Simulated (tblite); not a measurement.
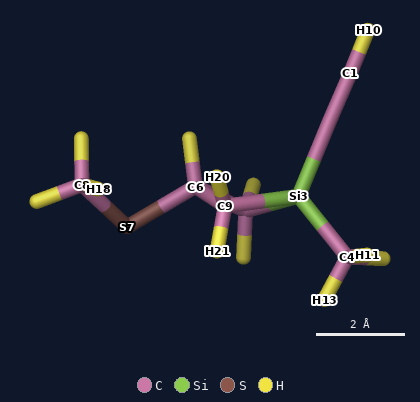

*The structure as given in the input (stick view, seen on its broad side; atoms are numbered from 1 in the order of the input).*

Bond lengths as drawn: C–C 1.20 to 1.58 Å, C–H 1.06 to 1.10 Å, C–S 1.81 to 1.84 Å and C–Si 1.80 to 1.89 Å.

## Run report: C$_{7}$H$_{12}$SSi, geometry relaxation

- system: C$_{7}$H$_{12}$SSi
- method: GFN2-xTB geometry optimisation, gas phase (tblite 0.8.0)

It belongs to a series of runs on one base structure; here: H on C replaced by SCH3.

## Input file
```
{"job": {"kind": "relax", "xc": "GFN2-xTB", "basis": "xTB"}, "charge": 0, "multiplicity": 1}
C      2.879300     2.415900     0.031000
C      2.278500     1.376300     0.030900
Si     1.383800    -0.242900     0.055800
C      2.344000    -1.739600     0.362300
C      0.089100    -0.481600    -1.304200
C     -0.950100     0.230800    -0.374800
S     -2.613900    -0.514100    -0.586800
C     -3.485300     0.595800     0.547700
C     -0.275600    -0.245600     0.968000
H      3.389000     3.347100     0.027500
H      2.836500    -1.711700     1.345000
H      3.122200    -1.893900    -0.380900
H      1.713400    -2.643700     0.371000
H     -0.089900    -1.539000    -1.525700
H      0.294400     0.051600    -2.246800
H     -0.966100     1.325300    -0.487200
H     -3.392000     1.631500     0.215300
H     -3.099400     0.491500     1.558900
H     -4.553100     0.331400     0.561700
H     -0.352000     0.466900     1.802500
H     -0.561600    -1.235100     1.321900
```

The first line tells a small driver script what to run in tblite; the rest is the geometry in Å.

Launch command:
```bash
OMP_NUM_THREADS=1 python <driver script> task.json out
```

## Log
```
step      E/eV     max force
  0    -706.00405    2.816
  1    -706.18720    1.180
  2    -706.21892    3.173
  3    -706.31227    0.576
  4    -706.35269    0.542
  5    -706.37101    0.380
  6    -706.38515    0.405
  7    -706.40174    0.306
  8    -706.41573    0.344
  9    -706.42649    0.244
 10    -706.43203    0.136
 11    -706.43463    0.130
 12    -706.43635    0.125
 13    -706.43866    0.180
 14    -706.44240    0.196
 15    -706.44751    0.225
 16    -706.45285    0.218
 17    -706.45748    0.201
 18    -706.46138    0.251
 19    -706.46496    0.218
 20    -706.46790    0.113
 21    -706.46965    0.097
 22    -706.47072    0.104
 23    -706.47182    0.096
 24    -706.47302    0.082
 25    -706.47401    0.070
 26    -706.47465    0.055
 27    -706.47507    0.060
 28    -706.47542    0.052
 29    -706.47568    0.041
 30    -706.47585    0.032
 31    -706.47597    0.026
 32    -706.47608    0.024
 33    -706.47618    0.026
 34    -706.47628    0.025
 35    -706.47635    0.022
 36    -706.47642    0.021
 37    -706.47652    0.024
 38    -706.47666    0.032
 39    -706.47683    0.038
 40    -706.47698    0.032
 41    -706.47712    0.033
 42    -706.47727    0.032
 43    -706.47749    0.037
 44    -706.47777    0.048
 45    -706.47802    0.042
 46    -706.47822    0.038
 47    -706.47837    0.032
 48    -706.47853    0.028
 49    -706.47867    0.033
 50    -706.47876    0.029
 51    -706.47885    0.024
 52    -706.47895    0.025
 53    -706.47908    0.032
 54    -706.47920    0.024
 55    -706.47929    0.025
 56    -706.47937    0.029
 57    -706.47949    0.033
 58    -706.47964    0.035
 59    -706.47981    0.033
 60    -706.47998    0.032
 61    -706.48019    0.036
 62    -706.48046    0.042
 63    -706.48074    0.048
 64    -706.48096    0.034
 65    -706.48111    0.028
 66    -706.48127    0.031
 67    -706.48146    0.035
 68    -706.48164    0.037
 69    -706.48177    0.025
 70    -706.48188    0.026
 71    -706.48198    0.028
 72    -706.48208    0.027
 73    -706.48215    0.017
 74    -706.48220    0.013
 75    -706.48225    0.030
 76    -706.48229    0.018
 77    -706.48235    0.025
 78    -706.48239    0.012
 79    -706.48242    0.013
 80    -706.48246    0.016
 81    -706.48251    0.026
 82    -706.48261    0.035
 83    -706.48272    0.032
 84    -706.48282    0.020
 85    -706.48290    0.021
 86    -706.48299    0.026
 87    -706.48313    0.044
 88    -706.48332    0.052
 89    -706.48350    0.037
 90    -706.48362    0.021
 91    -706.48367    0.014
 92    -706.48371    0.016
 93    -706.48376    0.020
 94    -706.48382    0.025
 95    -706.48387    0.021
 96    -706.48392    0.016
 97    -706.48397    0.017
 98    -706.48401    0.016
 99    -706.48405    0.015
100    -706.48408    0.016
101    -706.48412    0.018
102    -706.48416    0.018
103    -706.48420    0.014
104    -706.48423    0.011
105    -706.48426    0.013
106    -706.48429    0.014
107    -706.48432    0.025
108    -706.48435    0.013
109    -706.48437    0.011
110    -706.48441    0.018
111    -706.48446    0.023
112    -706.48454    0.024
113    -706.48460    0.015
114    -706.48463    0.011
115    -706.48465    0.010
116    -706.48467    0.011
117    -706.48468    0.009
```

## Trajectory as extended XYZ (Å, eV, eV/Å), 5 of the 118 frames kept, from step=0 to step=117
```
21
Properties=species:S:1:pos:R:3:forces:R:3 step=0 energy=-706.00405
C     2.8793    2.4159    0.0310    0.2330   0.5020   0.0000
C     2.2785    1.3763    0.0309   -0.0690  -0.2410   0.0290
Si    1.3838   -0.2429    0.0558   -0.7830   1.0840  -0.2500
C     2.3440   -1.7396    0.3623    1.4970  -2.2240   0.8620
C     0.0891   -0.4816   -1.3042    0.1740   1.3230  -0.7110
C    -0.9501    0.2308   -0.3748    0.5180  -2.0940   0.3760
S    -2.6139   -0.5141   -0.5868    0.0830   0.5810   0.0470
C    -3.4853    0.5958    0.5477   -0.6900   0.1150   0.1840
C    -0.2756   -0.2456    0.9680   -0.0560   1.5510   0.2100
H     3.3890    3.3471    0.0275   -0.1480  -0.2970  -0.0070
H     2.8365   -1.7117    1.3450   -0.0610  -0.0050  -0.3580
H     3.1222   -1.8939   -0.3809    0.0060  -0.0270   0.0620
H     1.7134   -2.6437    0.3710    0.2300   0.3930  -0.0840
H    -0.0899   -1.5390   -1.5257   -0.3960   0.4670   0.1560
H     0.2944    0.0516   -2.2468   -0.4400  -0.3000   0.1920
H    -0.9661    1.3253   -0.4872   -0.0690  -0.5960   0.0110
H    -3.3920    1.6315    0.2153    0.0790  -0.1640  -0.0260
H    -3.0994    0.4915    1.5589    0.1220  -0.0370  -0.0620
H    -4.5531    0.3314    0.5617    0.4150  -0.0120  -0.1260
H    -0.3520    0.4669    1.8025   -0.3610  -0.2390  -0.2080
H    -0.5616   -1.2351    1.3219   -0.2870   0.2180  -0.2960
21
Properties=species:S:1:pos:R:3:forces:R:3 step=29 energy=-706.47568
C     2.8607    2.3204    0.0386    0.0070  -0.0190   0.0000
C     2.3162    1.2480    0.0514   -0.0100   0.0200  -0.0100
Si    1.3763   -0.3498    0.0591   -0.0040  -0.0240   0.0220
C     2.4946   -1.8374    0.4030    0.0060  -0.0040   0.0010
C     0.0706   -0.3878   -1.3417   -0.0210   0.0090   0.0080
C    -0.9640    0.1877   -0.3678   -0.0180   0.0030   0.0160
S    -2.6356   -0.5210   -0.5677    0.0170   0.0020  -0.0370
C    -3.5219    0.5890    0.5588   -0.0050  -0.0120  -0.0050
C    -0.2929   -0.1313    0.9753    0.0220   0.0020   0.0000
H     3.3486    3.2523    0.0274    0.0230   0.0100   0.0030
H     2.9856   -1.7302    1.3642    0.0040   0.0040   0.0040
H     3.2666   -1.9143   -0.3547    0.0030   0.0000  -0.0050
H     1.9363   -2.7678    0.4117   -0.0050  -0.0010  -0.0040
H    -0.2098   -1.3927   -1.6515    0.0040  -0.0050   0.0060
H     0.2118    0.2095   -2.2378   -0.0010   0.0040  -0.0050
H    -1.0683    1.2653   -0.5060    0.0090  -0.0020  -0.0020
H    -3.4093    1.6150    0.2175   -0.0050   0.0020  -0.0050
H    -3.1243    0.4756    1.5631   -0.0170   0.0010   0.0160
H    -4.5665    0.3000    0.5327   -0.0200  -0.0050   0.0160
H    -0.4006    0.6466    1.7275    0.0000   0.0020  -0.0140
H    -0.6831   -1.0601    1.3900    0.0130   0.0150  -0.0060
21
Properties=species:S:1:pos:R:3:forces:R:3 step=58 energy=-706.47964
C     2.9559    2.2822    0.0397    0.0120   0.0330  -0.0030
C     2.3471    1.2453    0.0439   -0.0070  -0.0140  -0.0030
Si    1.3740   -0.3328    0.0591   -0.0060   0.0160   0.0040
C     2.4929   -1.8218    0.3965    0.0070  -0.0110   0.0070
C     0.0613   -0.3728   -1.3349   -0.0210   0.0020  -0.0090
C    -0.9699    0.2139   -0.3640    0.0120  -0.0050   0.0300
S    -2.6297   -0.5190   -0.5709   -0.0170  -0.0100  -0.0170
C    -3.5692    0.5466    0.5570    0.0000   0.0070   0.0020
C    -0.2910   -0.0915    0.9784    0.0120  -0.0050   0.0210
H     3.4871    3.1910    0.0331    0.0090  -0.0090   0.0010
H     2.9892   -1.7141    1.3553   -0.0060  -0.0040  -0.0020
H     3.2625   -1.8935   -0.3649   -0.0100  -0.0070   0.0020
H     1.9377   -2.7544    0.4056    0.0030   0.0110  -0.0030
H    -0.2251   -1.3815   -1.6266    0.0090  -0.0120  -0.0100
H     0.1955    0.2091   -2.2422    0.0160   0.0110   0.0050
H    -1.0740    1.2899   -0.5102   -0.0330   0.0050  -0.0110
H    -3.4938    1.5794    0.2265    0.0060   0.0040  -0.0040
H    -3.1838    0.4404    1.5672    0.0010  -0.0060  -0.0020
H    -4.6027    0.2181    0.5149    0.0130  -0.0040   0.0050
H    -0.3923    0.6959    1.7219    0.0040  -0.0010  -0.0160
H    -0.6806   -1.0133    1.4077   -0.0030   0.0000   0.0020
21
Properties=species:S:1:pos:R:3:forces:R:3 step=88 energy=-706.48332
C     3.0941    2.2424    0.0299    0.0050   0.0090  -0.0020
C     2.4067    1.2559    0.0364   -0.0100  -0.0310  -0.0030
Si    1.3708   -0.2816    0.0549   -0.0030  -0.0240   0.0090
C     2.4407   -1.8067    0.4026   -0.0040   0.0160  -0.0050
C     0.0576   -0.3139   -1.3394    0.0090  -0.0040   0.0040
C    -0.9917    0.2274   -0.3608   -0.0080   0.0040  -0.0050
S    -2.6105   -0.5986   -0.5466   -0.0220   0.0360   0.0300
C    -3.5912    0.4565    0.5585    0.0120  -0.0100  -0.0080
C    -0.2883   -0.0265    0.9809    0.0110   0.0010  -0.0060
H     3.6920    3.1078    0.0216    0.0060   0.0210   0.0000
H     2.9384   -1.7079    1.3615    0.0030  -0.0100   0.0010
H     3.2078   -1.9086   -0.3576    0.0020  -0.0060   0.0020
H     1.8560   -2.7210    0.4166   -0.0060   0.0140   0.0000
H    -0.2049   -1.3188   -1.6660    0.0100   0.0040  -0.0090
H     0.1875    0.3004   -2.2258    0.0070  -0.0030  -0.0050
H    -1.1647    1.2931   -0.5201   -0.0020  -0.0060   0.0040
H    -3.5503    1.4843    0.2045   -0.0110  -0.0260   0.0040
H    -3.2005    0.3865    1.5704   -0.0100  -0.0040  -0.0180
H    -4.6120    0.0893    0.5248    0.0190   0.0090   0.0070
H    -0.3844    0.7901    1.6923   -0.0060   0.0000   0.0050
H    -0.6620   -0.9333    1.4546   -0.0030   0.0120  -0.0060
21
Properties=species:S:1:pos:R:3:forces:R:3 step=117 energy=-706.48468
C     3.1258    2.2360    0.0179    0.0020  -0.0020   0.0000
C     2.4391    1.2489    0.0386    0.0030   0.0040  -0.0060
Si    1.3765   -0.2697    0.0602    0.0040  -0.0080   0.0010
C     2.4027   -1.8227    0.4135    0.0000  -0.0020   0.0000
C     0.0743   -0.2786   -1.3446    0.0000   0.0000   0.0010
C    -0.9860    0.2524   -0.3699    0.0000  -0.0010  -0.0020
S    -2.5872   -0.6093   -0.5509    0.0020   0.0030  -0.0010
C    -3.5910    0.4058    0.5680    0.0010   0.0010   0.0020
C    -0.2824    0.0178    0.9760   -0.0040   0.0010  -0.0010
H     3.7269    3.0996   -0.0007    0.0010   0.0040   0.0030
H     2.9027   -1.7411    1.3729   -0.0030   0.0010  -0.0020
H     3.1667   -1.9538   -0.3456   -0.0040   0.0030   0.0020
H     1.7859   -2.7158    0.4284    0.0020   0.0030   0.0010
H    -0.1853   -1.2756   -1.6960   -0.0040   0.0030   0.0030
H     0.2192    0.3518   -2.2175   -0.0010   0.0000   0.0000
H    -1.1813    1.3132   -0.5362    0.0020  -0.0070   0.0020
H    -3.6090    1.4318    0.2087    0.0010  -0.0040  -0.0010
H    -3.1776    0.3602    1.5717    0.0020  -0.0020  -0.0020
H    -4.5933   -0.0098    0.5587    0.0030   0.0010   0.0020
H    -0.3710    0.8501    1.6701   -0.0010   0.0010   0.0020
H    -0.6647   -0.8742    1.4699   -0.0050   0.0010  -0.0030
```

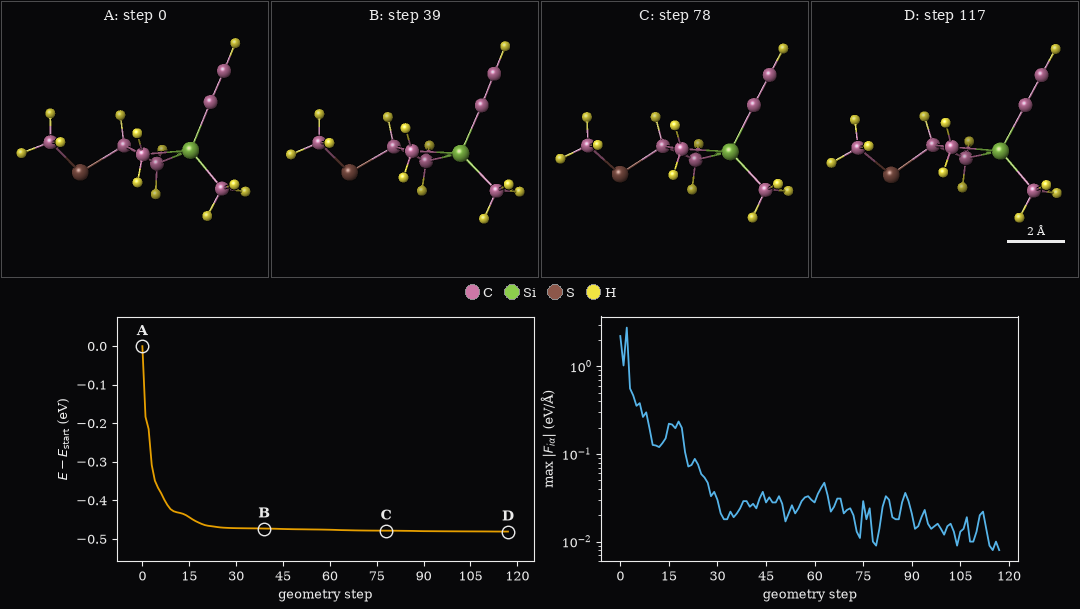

*Frames of the relaxation (ball-and-stick view, seen on its broad side) above the curves, on which the letters mark them (steps are counted from 0).*

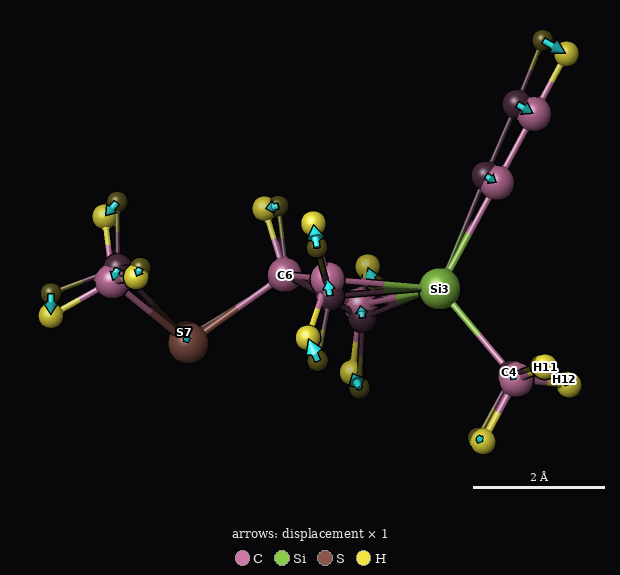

*Start (faint) and end (solid) with the displacements as teal arrows, at true length (ball-and-stick view, seen on its broad side). The two geometries are laid on each other by the best rigid fit.*

After 117 geometry steps the energy has fallen by 0.481 eV. The largest force component goes from 2.2 to 0.008 eV/Å. H10 moves most after the best rigid fit: 0.42 Å. Largest moves by element: H 0.42 Å, C 0.31 Å, S 0.11 Å, Si 0.03 Å. Distances before and after: Si3–C4 1.804 → 1.895 Å, C6–C9 1.576 → 1.537 Å, C5–C6 1.566 → 1.535 Å, Si3–C5 1.893 → 1.916 Å. Among the angles that change: C4–Si3–C5 112.4° → 120.1°, C4–Si3–C9 112.5° → 120.2°, C2–Si3–C4 118.1° → 111.3°. (Atoms are counted from 1 in the order of the input.)

## Results in brief

```json
{"quantity": "outcome", "value": "converged"}
{"quantity": "total energy", "value": "−706.4847 eV"}
{"quantity": "hardware", "value": "1 CPU thread, shared host"}
{"quantity": "wall time", "value": "4 s"}
{"quantity": "peak memory", "value": "0.18 GiB"}
```

Hardware used: one thread of Intel Xeon at 2.5 GHz. The machine was shared with other jobs.
